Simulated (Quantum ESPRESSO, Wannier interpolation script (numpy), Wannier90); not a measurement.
# Berry curvature and Hall response of 1T CrFI monolayer, part 2 of 3

Wanted: a Wannier model of 1T CrFI monolayer with spin–orbit coupling, checked against the run, and its Hall response.

Quantum ESPRESSO and Wannier90; PBE, plane waves, spinors with spin–orbit coupling; Wannier interpolation.

So far. Step 3 (Relaxation): Over 13 geometries the lattice constant goes from 3.601 to 3.701 Å and the thickness between the outer atoms from 2.66 to 2.57 Å; the total force ends at 0.0091 eV/Å. Step 4 (The state with spin–orbit coupling): The run ends ferromagnetic, in the typed pattern.

## Step 8: Wannier90

Level of this step: PBE plane-wave DFT on spinors with spin-orbit coupling, PseudoDojo norm-conserving fully relativistic potentials; Wannier functions (Wannier90).

The subspace is chosen for smoothness across the zone with the frozen states kept; with no localisation steps the functions are the projections of the trial orbitals on that subspace.

Contents of w.win:

```
num_wann = 28
num_bands = 94
exclude_bands = 1-8
dis_win_max = 18.76
dis_froz_max = 2.83
dis_num_iter = 100
dis_conv_tol = 1e-7
dis_mix_ratio = 0.8
num_iter = 0
conv_tol = 1e-6
conv_window = 4
num_print_cycles = 50
guiding_centres = true
spinors = true
spn_formatted = true
write_u_matrices = true
begin projections
f=-0.000000,-0.000000,0.521289:s;d
f=0.333333,0.666667,0.570322:s;p
f=0.666667,0.333333,0.408389:s;p
end projections
begin unit_cell_cart
ang
 3.70147903 0.00000000 0.00000000
 -1.85073951 3.20557487 0.00000000
 0.00000000 0.00000000 15.87000000
end unit_cell_cart
begin atoms_frac
Cr -0.00000000 -0.00000000 0.52128903
F 0.33333333 0.66666667 0.57032208
I 0.66666667 0.33333333 0.40838888
end atoms_frac
mp_grid = 4 4 1
begin kpoints
 0.0000000000 0.0000000000 0.0000000000
 0.0000000000 0.2500000000 0.0000000000
 0.0000000000 0.5000000000 0.0000000000
 ... (the rest of the uniform mesh)
end kpoints
```

Launch:

```bash
OMP_NUM_THREADS=1 mpirun -n 4 wannier90.x w > wannier90.out
```

The program printed:

```text
[excerpt: banners, tables of k-points and intermediate centres left out]
                                    SYSTEM
                                    ------
                              Lattice Vectors (Ang)
                    a_1     3.701479   0.000000   0.000000
                    a_2    -1.850740   3.205575   0.000000
                    a_3     0.000000   0.000000  15.870000
                   Unit Cell Volume:     188.30339  (Ang^3)
                        Reciprocal-Space Vectors (Ang^-1)
                    b_1     1.697480   0.980040  -0.000000
                    b_2     0.000000   1.960081   0.000000
                    b_3     0.000000  -0.000000   0.395916
 *----------------------------------------------------------------------------*
 |   Site       Fractional Coordinate          Cartesian Coordinate (Ang)     |
 +----------------------------------------------------------------------------+
 | cr   1   0.00000   0.00000   0.52129   |    0.00000   0.00000   8.27286    |
 | f    1   0.33333   0.66667   0.57032   |   -0.00000   2.13705   9.05101    |
 | i    1   0.66667   0.33333   0.40839   |    1.85074   1.06852   6.48113    |
 *----------------------------------------------------------------------------*
                                ------------
                                K-POINT GRID
                                ------------
             Grid size =  4 x  4 x  1      Total points =   16
 *---------------------------------- MAIN ------------------------------------*
 |  Number of Wannier Functions               :                28             |
 |  Number of Objective Wannier Functions     :                28             |
[... cut ...]
 | Iter  Delta Spread     RMS Gradient      Spread (Ang^2)            |<-- CONV
 +--------------------------------------------------------------------+<-- CONV
 Initial State
      0     0.358E+02     0.0000000000       35.7742208028             <-- CONV
 Final State
  WF centre and spread    1  (  0.000003, -0.000002,  9.143954 )     3.15973708
  WF centre and spread    2  (  0.000002, -0.000001,  9.321074 )     2.40265104
  WF centre and spread    3  ( -0.000000,  0.000000,  8.249799 )     0.72441630
  WF centre and spread    4  ( -0.000000,  0.000000,  8.135129 )     1.37148674
  WF centre and spread    5  (  0.000000,  0.006737,  8.240045 )     0.72213563
  WF centre and spread    6  (  0.000000,  0.021826,  8.199916 )     1.24067485
  WF centre and spread    7  (  0.000000, -0.006819,  8.240045 )     0.72213546
  WF centre and spread    8  ( -0.000000, -0.022161,  8.199919 )     1.24069758
  WF centre and spread    9  ( -0.000000, -0.024436,  8.253409 )     0.71116935
  WF centre and spread   10  ( -0.000000, -0.017887,  8.203603 )     1.17923983
  WF centre and spread   11  (  0.000000,  0.024427,  8.253409 )     0.71116955
  WF centre and spread   12  ( -0.000000,  0.017848,  8.203603 )     1.17922610
  WF centre and spread   13  ( -0.000017,  2.137060,  9.046780 )     0.48670129
  WF centre and spread   14  ( -0.000017,  2.137060,  9.049855 )     0.46404359
  WF centre and spread   15  ( -0.000000,  2.137050,  9.038944 )     0.60793303
  WF centre and spread   16  ( -0.000001,  2.137050,  9.040915 )     0.60665015
  WF centre and spread   17  (  0.000014,  2.145387,  9.025642 )     0.59986162
  WF centre and spread   18  (  0.000013,  2.141722,  9.029267 )     0.57219606
  WF centre and spread   19  ( -0.000000,  2.128574,  9.025642 )     0.59986445
  WF centre and spread   20  ( -0.000001,  2.132301,  9.029267 )     0.57219520
  WF centre and spread   21  (  1.850757,  1.068515,  6.496373 )     1.33752571
  WF centre and spread   22  (  1.850757,  1.068515,  6.498112 )     1.36284345
  WF centre and spread   23  (  1.850739,  1.068525,  6.474065 )     2.40882295
  WF centre and spread   24  (  1.850740,  1.068525,  6.517047 )     2.31176833
  WF centre and spread   25  (  1.850721,  1.026758,  6.573677 )     2.15231369
  WF centre and spread   26  (  1.850722,  1.047302,  6.524850 )     2.08716736
  WF centre and spread   27  (  1.850740,  1.113180,  6.573676 )     2.15240193
  WF centre and spread   28  (  1.850740,  1.091072,  6.524850 )     2.08719254
  Sum of centres and spreads ( 14.805913, 25.648126,225.112866 )    35.77422084
         Spreads (Ang^2)       Omega I      =    25.773483286
        ================       Omega D      =     0.048999414
                               Omega OD     =     9.951738103
    Final Spread (Ang^2)       Omega Total  =    35.774220803
 Writing checkpoint file w.chk... done
 *---------------------------------------------------------------------------*
 |                               PLOTTING                                    |
 *---------------------------------------------------------------------------*
 All done: wannier90 exiting
```

Read from the output:

```
gauge-invariant spread : 25.77 Å²
diagonal spread        : 0.04900 Å²
off-diagonal spread    : 9.952 Å²
total spread           : 35.77 Å²
```

## Step 9: Check of the interpolation

Before any sum the model is held against the path.

Contents of w.win:

```
(the same file with)
geninterp = true
```

Launch:

```bash
OMP_NUM_THREADS=1 postw90.x w > geninterp.out
```

The program printed:

```text
[excerpt: banners, tables of k-points and intermediate centres left out]
                                    SYSTEM
                                    ------
                              Lattice Vectors (Ang)
                    a_1     3.701479   0.000000   0.000000
                    a_2    -1.850740   3.205575   0.000000
                    a_3     0.000000   0.000000  15.870000
                   Unit Cell Volume:     188.30339  (Ang^3)
                        Reciprocal-Space Vectors (Ang^-1)
                    b_1     1.697480   0.980040  -0.000000
                    b_2     0.000000   1.960081   0.000000
                    b_3     0.000000  -0.000000   0.395916
 *----------------------------------------------------------------------------*
 |   Site       Fractional Coordinate          Cartesian Coordinate (Ang)     |
 +----------------------------------------------------------------------------+
 | cr   1   0.00000   0.00000   0.52129   |    0.00000   0.00000   8.27286    |
 | f    1   0.33333   0.66667   0.57032   |   -0.00000   2.13705   9.05101    |
 | i    1   0.66667   0.33333   0.40839   |    1.85074   1.06852   6.48113    |
 *----------------------------------------------------------------------------*
 *-------------------------------- POSTW90 -----------------------------------*
 |  Number of Wannier Functions               :                28             |
 |  Number of electrons per state             :                 1             |
 |  Scissor shift applied to conduction bands :             0.000             |
 |  Number of valence bands                   :       not defined             |
 |  Fermi energy (eV)                         :             0.000             |
 |  Output verbosity (1=low, 5=high)          :                 1             |
[... cut ...]
 *----------------------------------------------------------------------------*
 *----------------------------------------------------------------------------*
 *------------------------Generic Band Interpolation--------------------------*
 |  Compute Properties at given k-points      :                 T             |
 |  Calculate band gradients                  :                 F             |
 |  Write data into a single file             :                 T             |
 *----------------------------------------------------------------------------*
 *---------------------------------- K-MESH ----------------------------------*
 +----------------------------------------------------------------------------+
 |                    Distance to Nearest-Neighbour Shells                    |
 |                    ------------------------------------                    |
 |          Shell             Distance (Ang^-1)          Multiplicity         |
 |          -----             -----------------          ------------         |
 +----------------------------------------------------------------------------+
 | The b-vectors are chosen automatically                                     |
 | The following shells are used:                       1,  2                 |
 +----------------------------------------------------------------------------+
 |                        Shell   # Nearest-Neighbours                        |
 |                        -----   --------------------                        |
 |                          1               2                                 |
 |                          2               6                                 |
 +----------------------------------------------------------------------------+
 | Completeness relation is fully satisfied [Eq. (B1), PRB 56, 12847 (1997)]  |
 +----------------------------------------------------------------------------+
 |                  b_k Vectors (Ang^-1) and Weights (Ang^2)                  |
 |                  ----------------------------------------                  |
 |            No.         b_k(x)      b_k(y)      b_k(z)        w_b           |
 |            ---        --------------------------------     --------        |
 +----------------------------------------------------------------------------+
 |                           b_k Directions (Ang^-1)                          |
 |                           -----------------------                          |
 |            No.           x           y           z                         |
 |            ---        --------------------------------                     |
 +----------------------------------------------------------------------------+
 Reading restart information from file w.chk :
 written on   at 03:10:31 ... done
 *---------------------------------------------------------------------------*
 |                      Generic Band Interpolation routines                  |
 *---------------------------------------------------------------------------*
 |                                All done.                                  |
 *---------------------------------------------------------------------------*
 *===========================================================================*
 *===========================================================================*
 All done: postw90 exiting
```

Wannier model against the run's bands. Electronic bands along the path, in eV, zero at the Fermi level; # counts the bands kept:

```tsv
point	#12	#13	#14	#15	#16	#17	#18	#19
Γ	-1.48	-1.36	-1.11	0.37	0.74	1.46	1.99	2.22
M	-1.51	-1.21	-1.13	-0.02	0.20	1.77	2.62	2.87
K	-1.47	-1.18	-1.01	-0.72	0.45	2.24	2.32	2.63
Γ	-1.48	-1.36	-1.11	0.37	0.74	1.46	1.99	2.22
```

The same for DFT:

```tsv
point	#12	#13	#14	#15	#16	#17	#18	#19
Γ	-1.48	-1.36	-1.11	0.37	0.74	1.46	1.99	2.22
M	-1.51	-1.21	-1.13	-0.02	0.20	1.77	2.62	2.87
K	-1.47	-1.19	-1.01	-0.66	0.43	2.20	2.37	2.60
Γ	-1.48	-1.36	-1.11	0.37	0.74	1.46	1.99	2.22
```

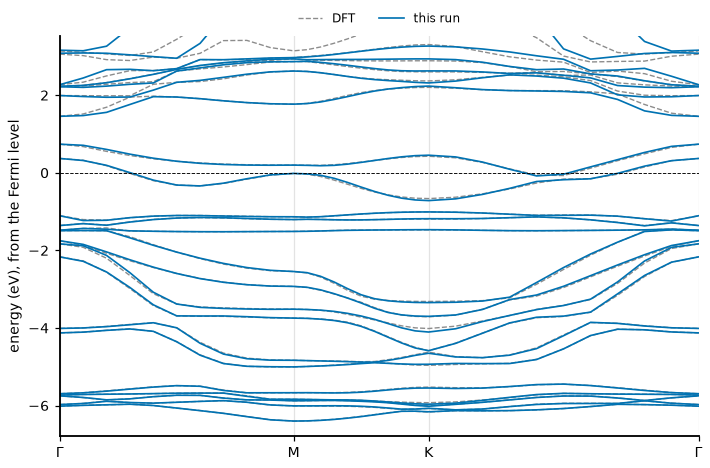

Electronic bands along the path; dashed: DFT.

This step gave:

```yaml
miss_along_the_path_near_the_fermi_energy_r_m_s: 0.0156 eV
miss_along_the_path_near_the_fermi_energy_largest: 0.0562 eV
```

## Step 10: Hall conductivity by postw90

postw90 sums the same curvature point by point at zero temperature, here on a coarse mesh as a check of size and sign.

Contents of w.win:

```
(the same file with)
berry = true
berry_task = ahc
berry_kmesh = 48 48 1
berry_curv_adpt_kmesh = 3
berry_curv_adpt_kmesh_thresh = 100
fermi_energy_min = -1.1696
fermi_energy_max = 0.8304
fermi_energy_step = 0.1
```

Launch:

```bash
OMP_NUM_THREADS=1 mpirun -n 4 postw90.x w > ahc.out
```

The program printed:

```text
[excerpt: banners, tables of k-points and intermediate centres left out]
                                    SYSTEM
                                    ------
                              Lattice Vectors (Ang)
                    a_1     3.701479   0.000000   0.000000
                    a_2    -1.850740   3.205575   0.000000
                    a_3     0.000000   0.000000  15.870000
                   Unit Cell Volume:     188.30339  (Ang^3)
                        Reciprocal-Space Vectors (Ang^-1)
                    b_1     1.697480   0.980040  -0.000000
                    b_2     0.000000   1.960081   0.000000
                    b_3     0.000000  -0.000000   0.395916
 *----------------------------------------------------------------------------*
 |   Site       Fractional Coordinate          Cartesian Coordinate (Ang)     |
 +----------------------------------------------------------------------------+
 | cr   1   0.00000   0.00000   0.52129   |    0.00000   0.00000   8.27286    |
 | f    1   0.33333   0.66667   0.57032   |   -0.00000   2.13705   9.05101    |
 | i    1   0.66667   0.33333   0.40839   |    1.85074   1.06852   6.48113    |
 *----------------------------------------------------------------------------*
 *-------------------------------- POSTW90 -----------------------------------*
 |  Number of Wannier Functions               :                28             |
 |  Number of electrons per state             :                 1             |
 |  Scissor shift applied to conduction bands :             0.000             |
 |  Number of valence bands                   :       not defined             |
 |  Fermi energy     :      21 steps from   -1.170 to    0.830 eV             |
 |  Output verbosity (1=low, 5=high)          :                 1             |
[... cut ...]
 ==========    -0.0290     0.3001   282.4762
 Fermi energy (ev):   -0.1696
  Points triggering refinement:    0( 0.00%)
 AHC (S/cm)       x          y          z
 ==========     0.0630     0.3837    29.0377
 Fermi energy (ev):   -0.0696
  Points triggering refinement:    0( 0.00%)
 AHC (S/cm)       x          y          z
 ==========     0.0881     0.4692   -45.9430
 Fermi energy (ev):    0.0304
  Points triggering refinement:    0( 0.00%)
 AHC (S/cm)       x          y          z
 ==========     0.0430     0.4017  -120.3422
 Fermi energy (ev):    0.1304
  Points triggering refinement:    0( 0.00%)
 AHC (S/cm)       x          y          z
 ==========    -0.0281    -0.0039  -144.3437
 Fermi energy (ev):    0.2304
  Points triggering refinement:    0( 0.00%)
 AHC (S/cm)       x          y          z
 ==========    -0.0783    -0.5397  -116.1600
 Fermi energy (ev):    0.3304
  Points triggering refinement:    0( 0.00%)
 AHC (S/cm)       x          y          z
 ==========     0.0205    -0.3744   -58.9635
 Fermi energy (ev):    0.4304
  Points triggering refinement:    0( 0.00%)
 AHC (S/cm)       x          y          z
 ==========    -0.0660    -0.2513   -17.5821
 Fermi energy (ev):    0.5304
  Points triggering refinement:    0( 0.00%)
 AHC (S/cm)       x          y          z
 ==========     0.0017    -0.0649    -0.8667
 Fermi energy (ev):    0.6304
  Points triggering refinement:    0( 0.00%)
 AHC (S/cm)       x          y          z
 ==========     0.0000    -0.0000     0.0000
 Fermi energy (ev):    0.7304
  Points triggering refinement:    0( 0.00%)
 AHC (S/cm)       x          y          z
 ==========     0.0000    -0.0000     0.0000
 Fermi energy (ev):    0.8304
  Points triggering refinement:    0( 0.00%)
 AHC (S/cm)       x          y          z
 ==========     0.0000    -0.0000     0.0000
 *===========================================================================*
 *===========================================================================*
 All done: postw90 exiting
```

T = 0 K, mesh [48, 48, 1]. The anomalous Hall conductivity, xy by shift of the Fermi energy, zero at the Fermi energy typed for the model:

```tsv
shift of the Fermi energy (eV)	anomalous Hall conductivity, xy (e²/h)
-1.000	0.002
-0.900	0
-0.800	0
-0.700	0.005
-0.600	0.015
-0.500	0.02
-0.400	0.028
-0.300	0.042
-0.200	0.791
-0.100	1.16
0.000	0.119
0.100	-0.188
0.200	-0.493
0.300	-0.591
0.400	-0.476
0.500	-0.242
0.600	-0.072
0.700	-0.004
0.800	0
0.900	0
1.000	0
```

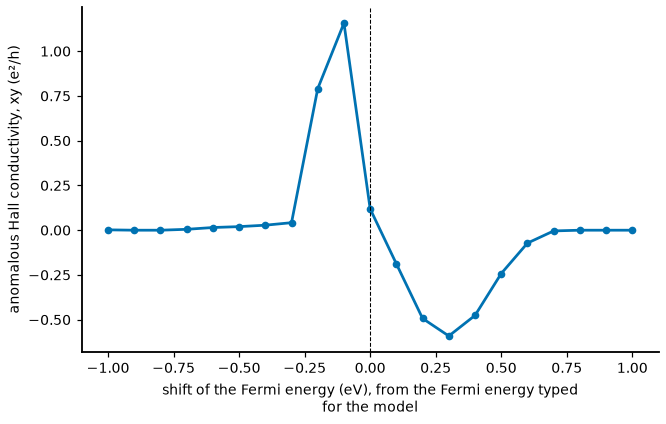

Anomalous Hall conductivity, xy against shift of the Fermi energy.

The scan is centred on the Fermi energy typed for the model. At zero temperature and on this coarse mesh it is a rough check: at zero shift it gives 0.119 against 0.191 from the script's dense sum, whose Fermi energy is moved by +21 meV.

(Continued in part 3 of 3.)

[Logs and program files are shortened in this print: banners, set-up blocks, solver, clock and traceback lines can be left out without a mark of their own.]

[Logs are printed without paths, hosts, clocks, repeated set-up lines and the standing remarks that a program may print on its own settings, such as how far it seeks lower states.]

[Hosts, paths, dates, database ids (printed as entryN), source tags and the programs' standing remarks are cut or masked in the printed files.]

[Where a cell is said to come from a database of computed structures, the database is the Materials Project.]

[Lattice constants of own cells that a recipe calls measured were typed without a cited source.]

[This study's Quantum ESPRESSO runs used version 7.5.]
